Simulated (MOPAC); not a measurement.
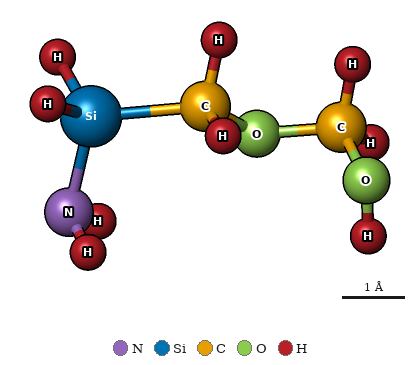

**Figure 1.** The structure (ball-and-stick view, seen at a tilt).

Energy and gradient calculation, with input and output: C$_{2}$H$_{9}$NO$_{2}$Si

The run: energy and gradient calculation of C$_{2}$H$_{9}$NO$_{2}$Si. Method and program: PM3, closed shell (MOPAC 23.2.5).

The geometry: force field.

### Input (job.mop)
```
DISP BONDS GRADIENTS 1SCF PM3 AUX(PRECISION=6) T=10M THREADS=1
C2H9NO2Si gradient

N     -2.189100 +1     0.907300 +1     1.026300 +1
Si    -0.649700 +1     1.567000 +1     1.041700 +1
C      0.536700 +1     0.344000 +1     0.269900 +1
O      0.213000 +1    -0.263600 +1    -0.947400 +1
C      1.103300 +1    -1.193200 +1    -1.462600 +1
O      1.145800 +1    -2.326400 +1    -0.636700 +1
H     -2.431700 +1     0.712800 +1     0.053900 +1
H     -2.223500 +1     0.091200 +1     1.519700 +1
H     -0.668200 +1     2.845700 +1     0.307400 +1
H     -0.303600 +1     1.843300 +1     2.479800 +1
H      1.505600 +1     0.866500 +1     0.126500 +1
H      0.767600 +1    -0.434600 +1     1.044000 +1
H      0.768600 +1    -1.447400 +1    -2.477600 +1
H      2.068600 +1    -0.714600 +1    -1.468200 +1
H      0.334800 +1    -2.848700 +1    -0.847300 +1
```

Hardware: 1 thread of Arm Neoverse N1, 54 GiB of memory available, shared host.

Launch command:
```bash
mopac job.mop
```

### Output
```
MOPAC v23.2.5
PM3 CALCULATION RESULTS

 *  PM3        - The PM3 Hamiltonian to be used
 *  1SCF       - DO 1 SCF AND THEN STOP
 *  THREADS=1  - MULTI-THREADING NOT USED
 *  AUX        - OUTPUT AUXILIARY INFORMATION
 *  GRADIENTS  - ALL GRADIENTS TO BE PRINTED
 *  DISP       - PRINT DISPERSION AND HYDROGEN BOND ENERGIES
 *  BONDS      - FINAL BOND-ORDER MATRIX TO BE PRINTED
DISP BONDS GRADIENTS 1SCF PM3 AUX(PRECISION=6) T=10M THREADS=1
 C2H9NO2Si gradient

   ATOM   CHEMICAL          X               Y               Z
  NUMBER   SYMBOL      (ANGSTROMS)     (ANGSTROMS)     (ANGSTROMS)

     1       N         -2.18910000  *   0.90730000  *   1.02630000  *
     2      Si         -0.64970000  *   1.56700000  *   1.04170000  *
     3       C          0.53670000  *   0.34400000  *   0.26990000  *
     4       O          0.21300000  *  -0.26360000  *  -0.94740000  *
     5       C          1.10330000  *  -1.19320000  *  -1.46260000  *
     6       O          1.14580000  *  -2.32640000  *  -0.63670000  *
     7       H         -2.43170000  *   0.71280000  *   0.05390000  *
     8       H         -2.22350000  *   0.09120000  *   1.51970000  *
     9       H         -0.66820000  *   2.84570000  *   0.30740000  *
    10       H         -0.30360000  *   1.84330000  *   2.47980000  *
    11       H          1.50560000  *   0.86650000  *   0.12650000  *
    12       H          0.76760000  *  -0.43460000  *   1.04400000  *
    13       H          0.76860000  *  -1.44740000  *  -2.47760000  *
    14       H          2.06860000  *  -0.71460000  *  -1.46820000  *
    15       H          0.33480000  *  -2.84870000  *  -0.84730000  *

          CARTESIAN COORDINATES

    NO.       ATOM           X           Y           Z

     1         N         -2.1891      0.9073      1.0263
     2        Si         -0.6497      1.5670      1.0417
     3         C          0.5367      0.3440      0.2699
     4         O          0.2130     -0.2636     -0.9474
     5         C          1.1033     -1.1932     -1.4626
     6         O          1.1458     -2.3264     -0.6367
     7         H         -2.4317      0.7128      0.0539
     8         H         -2.2235      0.0912      1.5197
     9         H         -0.6682      2.8457      0.3074
    10         H         -0.3036      1.8433      2.4798
    11         H          1.5056      0.8665      0.1265
    12         H          0.7676     -0.4346      1.0440
    13         H          0.7686     -1.4474     -2.4776
    14         H          2.0686     -0.7146     -1.4682
    15         H          0.3348     -2.8487     -0.8473

           Empirical Formula: C2 H9 N O2 Si  =    15 atoms

      MOLECULAR POINT GROUP   :   C1

      RHF CALCULATION, NO. OF DOUBLY OCCUPIED LEVELS = 19

 -------------------------------------------------------------------------------
 DISP BONDS GRADIENTS 1SCF PM3 AUX(PRECISION=6) T=10M THREADS=1
 C2H9NO2Si gradient

     1SCF WAS SPECIFIED, SO BFGS WAS NOT USED
     SCF FIELD WAS ACHIEVED

                              PM3 CALCULATION

          FINAL HEAT OF FORMATION =        -88.70647 KCAL/MOL =    -371.14787 KJ/MOL

          TOTAL ENERGY            =     -27625.93256 KCAL/MOL = ELECTRONIC ENERGY + CORE-CORE REPULSION
          ENERGY OF ATOMS         =      27537.22609 KCAL/MOL
                              SUM =        -88.70647 KCAL/MOL
          DISPERSION ENERGY       =          0.00000 KCAL/MOL
                              SUM =        -88.70647 KCAL/MOL = FINAL HEAT OF FORMATION

          TOTAL ENERGY            =      -1197.97382 EV
          ELECTRONIC ENERGY       =      -4500.30418 EV
          CORE-CORE REPULSION     =       3302.33037 EV
          COSMO AREA              =        147.52 SQUARE ANGSTROMS
          COSMO VOLUME            =        138.87 CUBIC ANGSTROMS

          GRADIENT NORM           =        161.83192          =       41.78482 PER ATOM
          IONIZATION POTENTIAL    =          9.060318 EV
          HOMO LUMO ENERGIES (EV) =         -9.060  0.517
          NO. OF FILLED LEVELS    =         19
          MOLECULAR WEIGHT        =        107.1841         POINT GROUP:  C1

          MOLECULAR DIMENSIONS (Angstroms)

            Atom       Atom       Distance
            H    13    H    10     6.04600
            H     9    H    15     4.11380
            H     7    H    14     4.03429

          SCF CALCULATIONS        =          1

          WALL-CLOCK TIME         =      0.016 SECONDS
          COMPUTATION TIME        =      0.017 SECONDS

          LARGEST ATOMIC GRADIENTS

          Atom     Label                     Cartesian Gradients           Cartesian Coordinates       |Gradient|
                                           X          Y          Z        X          Y          Z

             1       N                  77.012      4.564     47.405   -2.18910    0.90730    1.02630     90.548
             2      Si                 -61.067    -39.484     -5.054   -0.64970    1.56700    1.04170     72.895
             3       C                 -47.967      9.750    -19.957    0.53670    0.34400    0.26990     52.860
             8       H                  11.996     41.668    -27.508   -2.22350    0.09120    1.51970     51.350
             4       O                  46.101     -8.179      5.357    0.21300   -0.26360   -0.94740     47.126
            15       H                 -34.492    -21.806    -12.044    0.33480   -2.84870   -0.84730     42.547
             6       O                  34.658     13.160     15.978    1.14580   -2.32640   -0.63670     40.369
            14       H                 -24.668      4.096      2.219    2.06860   -0.71460   -1.46820     25.104
             5       C                  -7.217     14.751     -7.098    1.10330   -1.19320   -1.46260     17.890
             7       H                   9.566     -2.189    -14.840   -2.43170    0.71280    0.05390     17.791

       FINAL  POINT  AND  DERIVATIVES

   PARAMETER     ATOM    TYPE            VALUE        GRADIENT
      1          1  N    CARTESIAN X    -2.189100     77.012469  KCAL/ANGSTROM
      2          1  N    CARTESIAN Y     0.907300      4.564136  KCAL/ANGSTROM
      3          1  N    CARTESIAN Z     1.026300     47.405430  KCAL/ANGSTROM
      4          2 Si    CARTESIAN X    -0.649700    -61.066852  KCAL/ANGSTROM
      5          2 Si    CARTESIAN Y     1.567000    -39.484129  KCAL/ANGSTROM
      6          2 Si    CARTESIAN Z     1.041700     -5.054307  KCAL/ANGSTROM
      7          3  C    CARTESIAN X     0.536700    -47.967450  KCAL/ANGSTROM
      8          3  C    CARTESIAN Y     0.344000      9.749511  KCAL/ANGSTROM
      9          3  C    CARTESIAN Z     0.269900    -19.957398  KCAL/ANGSTROM
     10          4  O    CARTESIAN X     0.213000     46.100627  KCAL/ANGSTROM
     11          4  O    CARTESIAN Y    -0.263600     -8.178798  KCAL/ANGSTROM
     12          4  O    CARTESIAN Z    -0.947400      5.357305  KCAL/ANGSTROM
     13          5  C    CARTESIAN X     1.103300     -7.216560  KCAL/ANGSTROM
     14          5  C    CARTESIAN Y    -1.193200     14.750717  KCAL/ANGSTROM
     15          5  C    CARTESIAN Z    -1.462600     -7.098178  KCAL/ANGSTROM
     16          6  O    CARTESIAN X     1.145800     34.658024  KCAL/ANGSTROM
     17          6  O    CARTESIAN Y    -2.326400     13.159814  KCAL/ANGSTROM
     18          6  O    CARTESIAN Z    -0.636700     15.978042  KCAL/ANGSTROM
     19          7  H    CARTESIAN X    -2.431700      9.565651  KCAL/ANGSTROM
     20          7  H    CARTESIAN Y     0.712800     -2.189335  KCAL/ANGSTROM
     21          7  H    CARTESIAN Z     0.053900    -14.840247  KCAL/ANGSTROM
     22          8  H    CARTESIAN X    -2.223500     11.995783  KCAL/ANGSTROM
     23          8  H    CARTESIAN Y     0.091200     41.667610  KCAL/ANGSTROM
     24          8  H    CARTESIAN Z     1.519700    -27.508356  KCAL/ANGSTROM
     25          9  H    CARTESIAN X    -0.668200     -3.593935  KCAL/ANGSTROM
     26          9  H    CARTESIAN Y     2.845700     -7.650013  KCAL/ANGSTROM
     27          9  H    CARTESIAN Z     0.307400      4.657062  KCAL/ANGSTROM
     28         10  H    CARTESIAN X    -0.303600     -9.052023  KCAL/ANGSTROM
     29         10  H    CARTESIAN Y     1.843300      1.040840  KCAL/ANGSTROM
     30         10  H    CARTESIAN Z     2.479800      2.136014  KCAL/ANGSTROM
     31         11  H    CARTESIAN X     1.505600     -0.539721  KCAL/ANGSTROM
     32         11  H    CARTESIAN Y     0.866500     -0.704914  KCAL/ANGSTROM
     33         11  H    CARTESIAN Z     0.126500     -0.375679  KCAL/ANGSTROM
     34         12  H    CARTESIAN X     0.767600      4.536122  KCAL/ANGSTROM
     35         12  H    CARTESIAN Y    -0.434600     -3.880750  KCAL/ANGSTROM
     36         12  H    CARTESIAN Z     1.044000      6.872558  KCAL/ANGSTROM
     37         13  H    CARTESIAN X     0.768600      4.727295  KCAL/ANGSTROM
     38         13  H    CARTESIAN Y    -1.447400     -5.135315  KCAL/ANGSTROM
     39         13  H    CARTESIAN Z    -2.477600      2.252464  KCAL/ANGSTROM
     40         14  H    CARTESIAN X     2.068600    -24.667598  KCAL/ANGSTROM
     41         14  H    CARTESIAN Y    -0.714600      4.096227  KCAL/ANGSTROM
     42         14  H    CARTESIAN Z    -1.468200      2.219215  KCAL/ANGSTROM
     43         15  H    CARTESIAN X     0.334800    -34.491832  KCAL/ANGSTROM
     44         15  H    CARTESIAN Y    -2.848700    -21.805602  KCAL/ANGSTROM
     45         15  H    CARTESIAN Z    -0.847300    -12.043923  KCAL/ANGSTROM

   ATOM   CHEMICAL          X               Y               Z
  NUMBER   SYMBOL      (ANGSTROMS)     (ANGSTROMS)     (ANGSTROMS)

     1       N         -2.18910000  *   0.90730000  *   1.02630000  *
     2      Si         -0.64970000  *   1.56700000  *   1.04170000  *
     3       C          0.53670000  *   0.34400000  *   0.26990000  *
     4       O          0.21300000  *  -0.26360000  *  -0.94740000  *
     5       C          1.10330000  *  -1.19320000  *  -1.46260000  *
     6       O          1.14580000  *  -2.32640000  *  -0.63670000  *
     7       H         -2.43170000  *   0.71280000  *   0.05390000  *
     8       H         -2.22350000  *   0.09120000  *   1.51970000  *
     9       H         -0.66820000  *   2.84570000  *   0.30740000  *
    10       H         -0.30360000  *   1.84330000  *   2.47980000  *
    11       H          1.50560000  *   0.86650000  *   0.12650000  *
    12       H          0.76760000  *  -0.43460000  *   1.04400000  *
    13       H          0.76860000  *  -1.44740000  *  -2.47760000  *
    14       H          2.06860000  *  -0.71460000  *  -1.46820000  *
    15       H          0.33480000  *  -2.84870000  *  -0.84730000  *

                             CARTESIAN COORDINATES

   1    N       -2.189100000     0.907300000     1.026300000
   2   Si       -0.649700000     1.567000000     1.041700000
   3    C        0.536700000     0.344000000     0.269900000
   4    O        0.213000000    -0.263600000    -0.947400000
   5    C        1.103300000    -1.193200000    -1.462600000
   6    O        1.145800000    -2.326400000    -0.636700000
   7    H       -2.431700000     0.712800000     0.053900000
   8    H       -2.223500000     0.091200000     1.519700000
   9    H       -0.668200000     2.845700000     0.307400000
  10    H       -0.303600000     1.843300000     2.479800000
  11    H        1.505600000     0.866500000     0.126500000
  12    H        0.767600000    -0.434600000     1.044000000
  13    H        0.768600000    -1.447400000    -2.477600000
  14    H        2.068600000    -0.714600000    -1.468200000
  15    H        0.334800000    -2.848700000    -0.847300000

           Empirical Formula: C2 H9 N O2 Si  =    15 atoms

      MOLECULAR POINT GROUP   :   C1

                  EIGENVALUES
 -39.88905 -35.46902 -28.68179 -26.55750 -24.28801 -18.52636 -17.45945 -17.08614
 -15.89525 -15.72200 -14.89159 -14.35709 -12.44457 -12.11891 -11.98687 -11.41121
 -11.02609 -10.41902  -9.06032   0.51668   1.22661   1.98417   2.13610   3.11097
   3.32786   4.05285   4.26826   4.29824   4.44438   4.63098   5.22554   5.71901
   6.22047

              NET ATOMIC CHARGES AND DIPOLE CONTRIBUTIONS

  ATOM NO.   TYPE          CHARGE      No. of ELECS.   s-Pop       p-Pop
    1          N          -0.171173        5.1712     1.42987     3.74130
    2         Si           0.560994        3.4390     0.97674     2.46226
    3          C          -0.167668        4.1677     1.19406     2.97360
    4          O          -0.279502        6.2795     1.83654     4.44296
    5          C           0.204481        3.7955     1.14042     2.65510
    6          O          -0.334386        6.3344     1.82029     4.51410
    7          H           0.042107        0.9579     0.95789
    8          H           0.035229        0.9648     0.96477
    9          H          -0.121845        1.1218     1.12185
   10          H          -0.112638        1.1126     1.11264
   11          H           0.028856        0.9711     0.97114
   12          H           0.046285        0.9537     0.95372
   13          H           0.040514        0.9595     0.95949
   14          H           0.036833        0.9632     0.96317
   15          H           0.191914        0.8081     0.80809
 DIPOLE           X         Y         Z       TOTAL
 POINT-CHG.    -0.535     0.604     0.077     0.811
 HYBRID         0.861    -1.432    -0.798     1.852
 SUM            0.326    -0.828    -0.721     1.145

          ATOMIC ORBITAL ELECTRON POPULATIONS

     Atom    s        px        py        pz
    1  N   1.42987   1.36132   1.27855   1.10143
    2 Si   0.97674   0.75317   0.85086   0.85823
    3  C   1.19406   1.06216   1.01377   0.89768
    4  O   1.83654   1.50678   1.56470   1.37148
    5  C   1.14042   0.93414   0.81883   0.90213
    6  O   1.82029   1.49038   1.36705   1.65667
    7  H   0.95789
    8  H   0.96477
    9  H   1.12185
   10  H   1.11264
   11  H   0.97114
   12  H   0.95372
   13  H   0.95949
   14  H   0.96317
   15  H   0.80809

          BONDING CONTRIBUTION OF EACH M.O.

  1.1861  0.9006  1.6707  1.6806  1.3109  1.9224  1.6329  1.3309  1.8653  1.7330
  1.7023  1.7424  0.9631  1.6558  1.6168  1.2697  1.4691  1.3650  0.7396 -2.0447
 -1.9647 -1.9819 -1.9686 -2.1169 -1.9135 -1.9654 -2.0067 -1.9901 -1.9950 -1.9656
 -1.9554 -1.9713 -1.9173

            (VALENCIES)   BOND ORDERS

     1  N     (3.075)     2 Si 1.052     8  H 0.979     7  H 0.978     3  C 0.049

     2 Si     (3.891)     1  N 1.052    10  H 0.960     9  H 0.955     3  C 0.882     5  C 0.014

     3  C     (3.893)     4  O 0.983    11  H 0.970    12  H 0.970     2 Si 0.882     1  N 0.049    13  H 0.014
                          5  C 0.011

     4  O     (2.052)     3  C 0.983     5  C 0.969     6  O 0.051    11  H 0.011    12  H 0.011

     5  C     (3.915)     6  O 0.987     4  O 0.969    13  H 0.963    14  H 0.963     2 Si 0.014     3  C 0.011

     6  O     (2.005)     5  C 0.987    15  H 0.943     4  O 0.051    13  H 0.011

     7  H     (0.998)     1  N 0.978    10  H 0.014

     8  H     (0.999)     1  N 0.979     9  H 0.014

     9  H     (0.985)     2 Si 0.955     8  H 0.014

    10  H     (0.987)     2 Si 0.960     7  H 0.014

    11  H     (0.999)     3  C 0.970     4  O 0.011

    12  H     (0.998)     3  C 0.970     4  O 0.011

    13  H     (0.998)     5  C 0.963     3  C 0.014     6  O 0.011

    14  H     (0.999)     5  C 0.963    15  H 0.013

    15  H     (0.963)     6  O 0.943    14  H 0.013

 *                    *
 * JOB ENDED NORMALLY *
 *                    *

 TOTAL JOB TIME:             0.03 SECONDS

 == MOPAC DONE ==
```

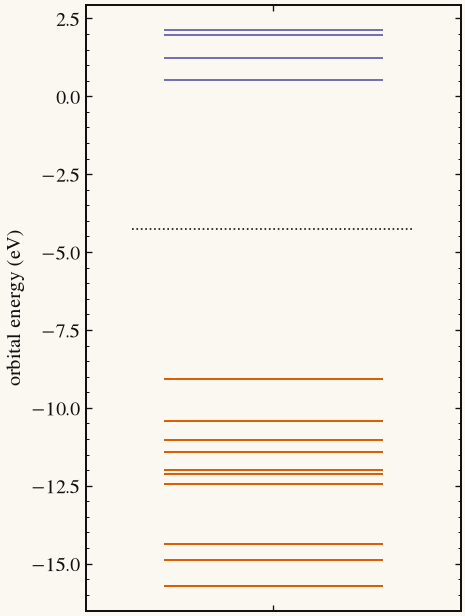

**Figure 2.** Orbital energies near the frontier; the dotted line parts filled from empty levels, and levels within 0.02 eV of each other stand side by side. Highest filled −9.06 eV, lowest empty 0.52 eV, 9.58 eV apart.

### Key numbers

- outcome: converged
- total energy: −44.024726 hartree
- dispersion energy: 0.000000 hartree
- heat of formation: −88.71 kcal/mol
- basis functions: 33
- largest force: 3.927 eV/Å
- HOMO: −9.06 eV
- LUMO: 0.52 eV
- dipole moment: 1.15 D
- peak memory: 0.12 GiB

MOPAC's energies along a path are heats of formation.
